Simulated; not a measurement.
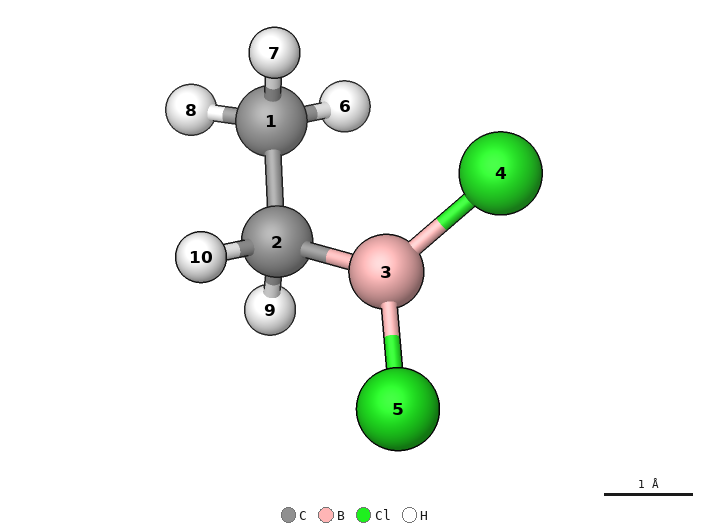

Simulated data, not a measurement (program: the program).

The species has charge +1 and is a spin doublet. Geometry: the geometry of the neutral molecule.

What are the angles C2–C1–H6, C2–C1–H8, C1–C2–B3, C1–C2–H9, B3–C2–H9, C2–B3–Cl4, C2–B3–Cl5, Cl4–B3–Cl5?

```json
{"angle": "C2–C1–H6", "degrees": "111.3"}
{"angle": "C2–C1–H8", "degrees": "111.1"}
{"angle": "C1–C2–B3", "degrees": "117.6"}
{"angle": "C1–C2–H9", "degrees": "110.8"}
{"angle": "B3–C2–H9", "degrees": "106.4"}
{"angle": "C2–B3–Cl4", "degrees": "122.6"}
{"angle": "C2–B3–Cl5", "degrees": "119.9"}
{"angle": "Cl4–B3–Cl5", "degrees": "117.6"}
```

Time and hardware: the PBE-D4/def2-TZVPP run behind this (10 atoms in its input) took 27 s of wall time on 2 threads of AMD EPYC 7R13. The host was shared, and the program was a development build.
